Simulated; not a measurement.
# Unfolded bands of a ZnO sheet with S

A ZnO sheet with one atom replaced by S in a cell of 14 atoms. Each dot is a state of the changed cell, its area the share of a small-cell state at that wave vector; grey lines are the bands of the unchanged cell, joined by number, so that crossings can look like narrow gaps. Calculated with the LDA functional (a plane-wave cutoff of 420 eV and 6 × 6 × 1 k-points). Zero is the highest filled state on the path of each.

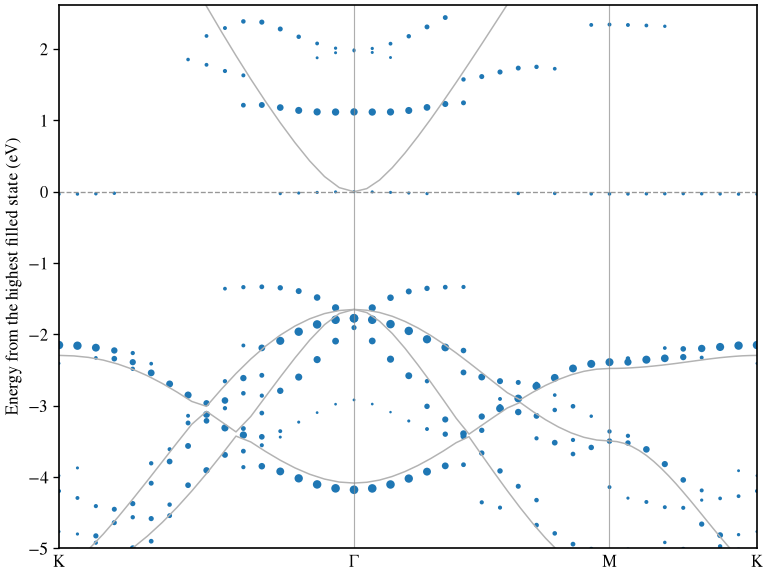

The thin lines are moved down by 1.65 eV to bring them onto the weight, since the highest filled state of the changed cell isn't the top of a ZnO sheet's own bands. Of the filled weight down to −5.0 eV, 21 % lies in levels that hold at least 0.8 of a state, those at one energy counted together, and 47 % in fragments under 0.5. So the S atom mixes the small cell's wave vectors strongly. On this path the gap is 1.12 eV, against 1.65 eV in the unchanged cell. Levels brought in by the S atom can lie inside the old gap and count here. The supercell holds 14 atoms, so neighbouring copies of the change are close and the picture is that of a high concentration. Spin–orbit coupling is left out.

Wall times of the underlying runs (cutoff 420 eV), all on 4 threads of Arm Neoverse N1, shared host:

| run | level | formula | atoms | k-mesh | wall time |
| --- | --- | --- | --- | --- | --- |
| SCF, bands and DOS | LDA | ZnO | 2 | 24×24×1 | 12 s |
| SCF, states at listed k-points and DOS | LDA, spin-polarised | Zn6SO7 | 14 | 6×6×1 | 11 min |
